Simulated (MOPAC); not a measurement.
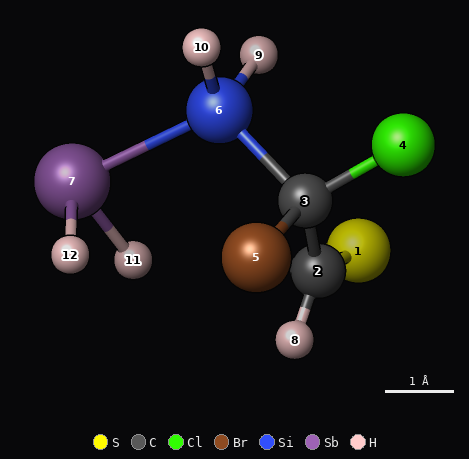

**Figure 1.** The structure (ball-and-stick view, seen at a tilt; atoms are numbered from 1 in the order of the input). Sticks mark near contacts.

## Run report: C$_{2}$H$_{5}$BrClSSbSi, polarizability calculation

- system: C$_{2}$H$_{5}$BrClSSbSi, SMILES S=CC(Cl)(Br)[SiH2][SbH2]
- method: PM6-D3H4, closed shell, dispersion D3H4 (MOPAC 23.2.5)

The geometry: force field.

### The program's output
```
MOPAC v23.2.5
PM6-D3H4 CALCULATION RESULTS

 *  PM6-D3H4   - CORRECT DISPERSION AND HYDROGEN BOND TERMS USING THE D3H4 METHOD
 *  SINGLET    - SPIN STATE DEFINED AS A SINGLET
 *  POLAR      - CALCULATE FIRST, SECOND AND THIRD-ORDER POLARIZABILITIES
PM6-D3H4 SINGLET POLAR(E=(0.0,0.25,0.5)) 1SCF THREADS=1 AUX(PRECISION=6) SYMMETRY
 C2H5BrClSSbSi

  ATOM    CHEMICAL      BOND LENGTH      BOND ANGLE     TWIST ANGLE
 NUMBER    SYMBOL       (ANGSTROMS)      (DEGREES)       (DEGREES)
   (I)                     NA:I           NB:NA:I       NC:NB:NA:I       NA    NB    NC
     1       S          0.00000000       0.0000000       0.0000000        0     0     0
     2       C          1.48819400  *    0.0000000       0.0000000        1     0     0
     3       C          1.51481000  *  123.5195600  *    0.0000000        2     1     0
     4      Cl          1.70826200  *  112.7392500  *  -54.4148600  *     3     2     1
     5      Br          1.93044200  *  109.5736300  * -177.1477700  *     3     2     1
     6      Si          1.91850500  *  110.6456200  *   65.1798700  *     3     2     1
     7      Sb          2.54380000  *  111.5166200  *   52.2693100  *     6     3     2
     8       H          1.09210100  *  118.3239100  *  178.2506500  *     2     1     3
     9       H          1.50384900  *  109.6462000  *  -68.0574400  *     6     3     2
    10       H          1.46569300  *  106.7631200  *  119.1364200  *     6     9     3
    11       H          1.76487300  *   90.6364300  * -169.2463300  *     7     6    10
    12       H          1.75568800  *   92.4230000  *  -68.2449500  *     7    11     2

          CARTESIAN COORDINATES

    NO.       ATOM           X           Y           Z

     1         S          0.0000      0.0000      0.0000
     2         C          1.4882      0.0000      0.0000
     3         C          2.3247      1.2629      0.0000
     4        Cl          1.9250      2.3197     -1.2813
     5        Br          4.1964      0.7989     -0.0905
     6        Si          2.0700      2.2430      1.6295
     7        Sb          2.4353      0.7701      3.6710
     8         H          2.0063     -0.9609      0.0293
     9         H          0.6700      2.7901      1.6768
    10         H          2.9755      3.3948      1.6686
    11         H          1.4321     -0.4966      2.9611
    12         H          3.9016      0.1040      2.9719

           Empirical Formula: C2 H5 S Cl Br Si Sb  =    12 atoms

      MOLECULAR POINT GROUP   :   C1

 SINGLET STATE CALCULATION

      RHF CALCULATION, NO. OF DOUBLY OCCUPIED LEVELS = 21

 -------------------------------------------------------------------------------
 PM6-D3H4 SINGLET POLAR(E=(0.0,0.25,0.5)) 1SCF THREADS=1 AUX(PRECISION=6) SYMMETRY
 C2H5BrClSSbSi

     1SCF WAS SPECIFIED, SO BFGS WAS NOT USED
     SCF FIELD WAS ACHIEVED

                              PM6-D3H4 CALCULATION

          FINAL HEAT OF FORMATION =         23.98065 KCAL/MOL =     100.33503 KJ/MOL

          COSMO AREA              =        198.36 SQUARE ANGSTROMS
          COSMO VOLUME            =        225.32 CUBIC ANGSTROMS

          IONIZATION POTENTIAL    =          9.144477 EV
          HOMO LUMO ENERGIES (EV) =         -9.144 -1.477
          NO. OF FILLED LEVELS    =         21
          MOLECULAR WEIGHT        =        326.3140         POINT GROUP:  C1

          MOLECULAR DIMENSIONS (Angstroms)

            Atom       Atom       Distance
           Sb     7   Cl     4     5.21409
            H     8    H    10     4.74037
            H     9   Br     5     4.02556

          SCF CALCULATIONS        =          1

          WALL-CLOCK TIME         =      0.043 SECONDS
          COMPUTATION TIME        =      0.044 SECONDS

  ATOM    CHEMICAL      BOND LENGTH      BOND ANGLE     TWIST ANGLE
 NUMBER    SYMBOL       (ANGSTROMS)      (DEGREES)       (DEGREES)
   (I)                     NA:I           NB:NA:I       NC:NB:NA:I       NA    NB    NC
     1       S          0.00000000       0.0000000       0.0000000        0     0     0
     2       C          1.48819400  *    0.0000000       0.0000000        1     0     0
     3       C          1.51481000  *  123.5195600  *    0.0000000        2     1     0
     4      Cl          1.70826200  *  112.7392500  *  -54.4148600  *     3     2     1
     5      Br          1.93044200  *  109.5736300  * -177.1477700  *     3     2     1
     6      Si          1.91850500  *  110.6456200  *   65.1798700  *     3     2     1
     7      Sb          2.54380000  *  111.5166200  *   52.2693100  *     6     3     2
     8       H          1.09210100  *  118.3239100  *  178.2506500  *     2     1     3
     9       H          1.50384900  *  109.6462000  *  -68.0574400  *     6     3     2
    10       H          1.46569300  *  106.7631200  *  119.1364200  *     6     9     3
    11       H          1.76487300  *   90.6364300  * -169.2463300  *     7     6    10
    12       H          1.75568800  *   92.4230000  *  -68.2449500  *     7    11     2

                             CARTESIAN COORDINATES

   1    S        0.000000000     0.000000000     0.000000000
   2    C        1.488194000     0.000000000     0.000000000
   3    C        2.324704848     1.262893082     0.000000000
   4   Cl        1.925012833     2.319663422    -1.281265703
   5   Br        4.196365831     0.798889039    -0.090508172
   6   Si        2.069963824     2.243000707     1.629465400
   7   Sb        2.435293264     0.770074519     3.671019045
   8    H        2.006347433    -0.960906001     0.029347422
   9    H        0.669968571     2.790114386     1.676812303
  10    H        2.975506140     3.394834354     1.668559328
  11    H        1.432096768    -0.496575583     2.961109885
  12    H        3.901587175     0.104017955     2.971883026

           Empirical Formula: C2 H5 S Cl Br Si Sb  =    12 atoms

      MOLECULAR POINT GROUP   :   C1

                  EIGENVALUES
 -32.12858 -28.04346 -26.55464 -24.22160 -20.73208 -18.95469 -16.50610 -16.23415
 -15.40320 -14.31688 -13.40272 -12.98592 -11.78426 -11.55730 -11.36110 -11.06318
 -10.67121 -10.61626 -10.27399  -9.25911  -9.14448  -1.47661  -0.80696  -0.75018
   0.29047   0.32335   0.35664   0.72536   1.34231   1.52179   1.75563   2.03910
   2.43734   2.51217   2.52244   2.58393   2.81919   3.17479   3.49989   3.93464
   3.98526   4.36509   4.95394  87.15489  87.21046  87.25500  87.66504  87.66694
 106.04092 106.04657 106.24203 106.28880 106.33433 113.34086 113.36550 113.45243
 113.46494 113.57410

              NET ATOMIC CHARGES AND DIPOLE CONTRIBUTIONS

  ATOM NO.   TYPE          CHARGE      No. of ELECS.   s-Pop       p-Pop       d-Pop
    1          S          -0.065158        6.0652     1.93970     3.97359     0.15187
    2          C          -0.110270        4.1103     1.13436     2.97591
    3          C          -0.222106        4.2221     1.15877     3.06333
    4         Cl          -0.019254        7.0193     1.98874     5.02259     0.00792
    5         Br          -0.110088        7.1101     1.98645     5.11445     0.00919
    6         Si          -0.035343        4.0353     1.27987     2.29050     0.46498
    7         Sb           0.578949        4.4211     1.56755     2.84725     0.00626
    8          H           0.187725        0.8123     0.81227
    9          H           0.019338        0.9807     0.98066
   10          H           0.015744        0.9843     0.98426
   11          H          -0.124616        1.1246     1.12462
   12          H          -0.114922        1.1149     1.11492
 DIPOLE           X         Y         Z       TOTAL
 POINT-CHG.    -0.159    -0.334     6.994     7.003
 HYBRID         0.389    -1.295    -5.217     5.390
 SUM            0.230    -1.629     1.776     2.421

          ATOMIC ORBITAL ELECTRON POPULATIONS

     Atom    s        px        py        pz      x^2-y^2     xz        z^2       yz        xy
    1  S   1.93970   0.95005   1.96126   1.06228   0.06079   0.05440   0.01742   0.00030   0.01896
    2  C   1.13436   1.02491   1.04431   0.90669
    3  C   1.15877   0.88149   1.03461   1.14723
    4 Cl   1.98874   1.91827   1.62802   1.47630   0.00105   0.00117   0.00182   0.00277   0.00112
    5 Br   1.98645   1.19367   1.93933   1.98145   0.00304   0.00167   0.00162   0.00039   0.00246
    6 Si   1.27987   0.79445   0.80484   0.69121   0.06806   0.02117   0.13242   0.10357   0.13975
    7 Sb   1.56755   0.83927   0.86057   1.14742   0.00034   0.00175   0.00108   0.00189   0.00120
    8  H   0.81227
    9  H   0.98066
   10  H   0.98426
   11  H   1.12462
   12  H   1.11492

 ENERGY OF "REORIENTED" SYSTEM WITHOUT FIELD:       23.9806456269

  NFREQ=  3  IWFLB=  0  IBET=  1  IGAM=  1
  ATOL= 0.10000D-02  BTOL= 0.10000D-02    MAXITU=  500    MAXITA=  150

 CALCULATION OF STATIC FIELD QUANTITIES

 +++++ ALPHA AT       0.00000 EV.

                           COMPONENTS OF ALPHA

                     *X           *Y           *Z
           *=X:     139.5146       9.6059      12.6303
           *=Y:      -1.7972     111.5887       0.4339
           *=Z:       7.9071      -7.8372     110.8889

  ISOTROPIC AVERAGE ALPHA =     120.66408 A.U. =     17.88057 ANG.**3

 +++++ BETA (SECOND HARMONIC GENERATION) AT       0.00000 EV.

                              COMPONENTS OF BETA
            *XX         *XY         *YY         *XZ         *YZ         *ZZ
   *=X   -62.55113   -85.23522    -3.84219   -69.25190    14.25033   -15.71022
   *=Y   -67.29097   -24.85702    56.32958     2.30381    -5.81253    20.00831
   *=Z   -97.63935    -9.37731   -21.07149   -43.01911   -26.73668    82.13001

 AVERAGE BETAX(SHG) VALUE AT   0.00000 EV =        -68.5916 a.u. = -0.592592E-30 ESU
 AVERAGE BETAY(SHG) VALUE AT   0.00000 EV =        -20.4475 a.u. = -0.176655E-30 ESU
 AVERAGE BETAZ(SHG) VALUE AT   0.00000 EV =         -4.4899 a.u. = -0.387904E-31 ESU

 AVERAGE BETA (SHG) VALUE AT   0.00000 EV =         71.7152 a.u. =  0.619578E-30 ESU
   (1 a.u. = 8.639418X10-33 esu)

 +++++ ALPHA AT       0.00000 EV.

                           COMPONENTS OF ALPHA

                     *X           *Y           *Z
           *=X:     140.0229       9.5922      12.5955
           *=Y:      -1.5733     111.6301       0.4062
           *=Z:       8.2316      -7.3204     111.1182

  ISOTROPIC AVERAGE ALPHA =     120.92374 A.U. =     17.91905 ANG.**3

 GAMMA (THIRD HARMONIC GENERATION) AT    0.00000 EV.

 GAMMA(X,X,X,X) =          8800.42659
 GAMMA(Y,Y,Y,Y) =          8233.11456
 GAMMA(Z,Z,Z,Z) =         34231.76878
 GAMMA(X,X,Y,Y) =          4724.93905
 GAMMA(X,X,Z,Z) =          3187.13152
 GAMMA(Y,Y,X,X) =          5280.94960
 GAMMA(Y,Y,Z,Z) =          5782.49316
 GAMMA(Z,Z,X,X) =          3477.32164
 GAMMA(Z,Z,Y,Y) =          5869.69927

 AVERAGE GAMMA VALUE AT    0.00000 =         15917.56883 a.u. =         8017.20600 ESU (X10-39)

 CALCULATION FOR A FREQUENCY OF    0.25000 EV  =       0.00919 A.U.
                  WAVELENGTH OF    4959.37 NM  =    2016.38525 CM(-1)

 +++++ ALPHA AT       0.25000 EV.

                           COMPONENTS OF ALPHA

                     *X           *Y           *Z
           *=X:     133.7140       8.4014      12.3088
           *=Y:      11.3455     114.9995       1.9598
           *=Z:      -0.0415     -10.0643     110.3161

  ISOTROPIC AVERAGE ALPHA =     119.67654 A.U. =     17.73423 ANG.**3

 +++++ BETA (SECOND HARMONIC GENERATION) AT       0.25000 EV.

                              COMPONENTS OF BETA
            *XX         *XY         *YY         *XZ         *YZ         *ZZ
   *=X   -89.95438   -43.14752    24.03477   -37.33712    24.50640   -11.62584
   *=Y     6.86176    14.45767    82.49907     2.40215    -1.80203    19.34180
   *=Z    28.55432     4.22907   -28.06602     0.55929   -27.52543    85.60289

 AVERAGE BETAX(SHG) VALUE AT   0.25000 EV =        -45.4841 a.u. = -0.392956E-30 ESU
 AVERAGE BETAY(SHG) VALUE AT   0.25000 EV =         26.4710 a.u. =  0.228694E-30 ESU
 AVERAGE BETAZ(SHG) VALUE AT   0.25000 EV =         35.8037 a.u. =  0.309323E-30 ESU

 AVERAGE BETA (SHG) VALUE AT   0.25000 EV =         63.6508 a.u. =  0.549906E-30 ESU
   (1 a.u. = 8.639418X10-33 esu)

 +++++ ALPHA AT       0.75000 EV.

                           COMPONENTS OF ALPHA

                     *X           *Y           *Z
           *=X:     140.7333      10.0847      12.9722
           *=Y:      -1.6048     112.0995       0.5335
           *=Z:       8.2661      -7.4063     111.5744

  ISOTROPIC AVERAGE ALPHA =     121.46906 A.U. =     17.99986 ANG.**3

 GAMMA (THIRD HARMONIC GENERATION) AT    0.25000 EV.

 GAMMA(X,X,X,X) =          8134.13644
 GAMMA(Y,Y,Y,Y) =          8338.51830
 GAMMA(Z,Z,Z,Z) =         34985.65684
 GAMMA(X,X,Y,Y) =          5133.27264
 GAMMA(X,X,Z,Z) =          2359.85415
 GAMMA(Y,Y,X,X) =          5502.89814
 GAMMA(Y,Y,Z,Z) =          5646.35077
 GAMMA(Z,Z,X,X) =          2626.31766
 GAMMA(Z,Z,Y,Y) =          5511.80159

 AVERAGE GAMMA VALUE AT    0.25000 =         15647.76131 a.u. =         7881.31197 ESU (X10-39)

 CALCULATION FOR A FREQUENCY OF    0.50000 EV  =       0.01837 A.U.
                  WAVELENGTH OF    2479.68 NM  =    4032.77050 CM(-1)

 +++++ ALPHA AT       0.50000 EV.

                           COMPONENTS OF ALPHA

                     *X           *Y           *Z
           *=X:     133.9419       8.5208      12.4152
           *=Y:      11.3982     115.1999       2.0528
           *=Z:      -0.0587     -10.0979     110.4619

  ISOTROPIC AVERAGE ALPHA =     119.86792 A.U. =     17.76259 ANG.**3

 +++++ BETA (SECOND HARMONIC GENERATION) AT       0.50000 EV.

                              COMPONENTS OF BETA
            *XX         *XY         *YY         *XZ         *YZ         *ZZ
   *=X   -86.23248   -42.98742    26.34926   -36.31160    25.19599   -12.32018
   *=Y     5.40492    15.59324    83.46665     0.73333     0.41041    18.71479
   *=Z    31.74987     5.18090   -28.25003     0.76241   -30.04182    88.36481

 AVERAGE BETAX(SHG) VALUE AT   0.50000 EV =        -42.3914 a.u. = -0.366237E-30 ESU
 AVERAGE BETAY(SHG) VALUE AT   0.50000 EV =         25.6922 a.u. =  0.221966E-30 ESU
 AVERAGE BETAZ(SHG) VALUE AT   0.50000 EV =         39.3584 a.u. =  0.340033E-30 ESU

 AVERAGE BETA (SHG) VALUE AT   0.50000 EV =         63.2946 a.u. =  0.546828E-30 ESU
   (1 a.u. = 8.639418X10-33 esu)

 +++++ ALPHA AT       1.50000 EV.

                           COMPONENTS OF ALPHA

                     *X           *Y           *Z
           *=X:     141.9642      11.0100      13.7272
           *=Y:      -1.6056     112.8967       0.7749
           *=Z:       8.4194      -7.5356     112.4469

  ISOTROPIC AVERAGE ALPHA =     122.43596 A.U. =     18.14314 ANG.**3

 GAMMA (THIRD HARMONIC GENERATION) AT    0.50000 EV.

 GAMMA(X,X,X,X) =          8291.57478
 GAMMA(Y,Y,Y,Y) =          8787.09672
 GAMMA(Z,Z,Z,Z) =         36180.94265
 GAMMA(X,X,Y,Y) =          5368.23216
 GAMMA(X,X,Z,Z) =          2403.02132
 GAMMA(Y,Y,X,X) =          5795.51585
 GAMMA(Y,Y,Z,Z) =          5830.90287
 GAMMA(Z,Z,X,X) =          2762.59390
 GAMMA(Z,Z,Y,Y) =          5679.52098

 AVERAGE GAMMA VALUE AT    0.50000 =         16219.88025 a.u. =         8169.47127 ESU (X10-39)

 *                    *
 * JOB ENDED NORMALLY *
 *                    *

 TOTAL JOB TIME:             0.47 SECONDS

 == MOPAC DONE ==
```

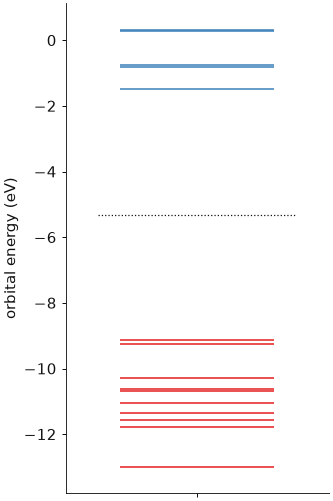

**Figure 2.** Orbital energies near the frontier; the dotted line parts filled from empty levels, and levels within 0.02 eV of each other stand side by side. Highest filled −9.14 eV, lowest empty −1.48 eV, 7.66 eV apart.

This output came from the following input.

### The input (run.mop)
```
PM6-D3H4 SINGLET POLAR(E=(0.0,0.25,0.5)) 1SCF THREADS=1 AUX(PRECISION=6)
C2H5BrClSSbSi

S
C 1 r2
C 2 r3 1 a3
Cl 3 r4 2 a4 1 d4
Br 3 r5 2 a5 1 d5
Si 3 r6 2 a6 1 d6
Sb 6 r7 3 a7 2 d7
H 2 r8 1 a8 3 d8
H 6 r9 3 a9 2 d9
H 6 r10 9 a10 3 d10
H 7 r11 6 a11 10 d11
H 7 r12 11 a12 2 d12

r2 1.488194
r3 1.514810
a3 123.519560
r4 1.708262
a4 112.739250
d4 -54.414860
r5 1.930442
a5 109.573630
d5 -177.147770
r6 1.918505
a6 110.645620
d6 65.179870
r7 2.543800
a7 111.516620
d7 52.269310
r8 1.092101
a8 118.323910
d8 178.250650
r9 1.503849
a9 109.646200
d9 -68.057440
r10 1.465693
a10 106.763120
d10 119.136420
r11 1.764873
a11 90.636430
d11 -169.246330
r12 1.755688
a12 92.423000
d12 -68.244950
```

Launch command:
```bash
mopac run.mop
```

### Key numbers

```json
{"quantity": "outcome", "value": "converged"}
{"quantity": "heat of formation", "value": "23.98 kcal/mol"}
{"quantity": "basis functions", "value": "58"}
{"quantity": "HOMO", "value": "−9.14 eV"}
{"quantity": "LUMO", "value": "−1.48 eV"}
{"quantity": "dipole moment", "value": "2.42 D"}
{"quantity": "hardware", "value": "1 thread of Arm Neoverse N1, 98 GiB of memory available, shared host"}
{"quantity": "wall time", "value": "0.51 s"}
{"quantity": "peak memory", "value": "0.12 GiB"}
```

### Remarks

MOPAC's energies along a path are heats of formation.
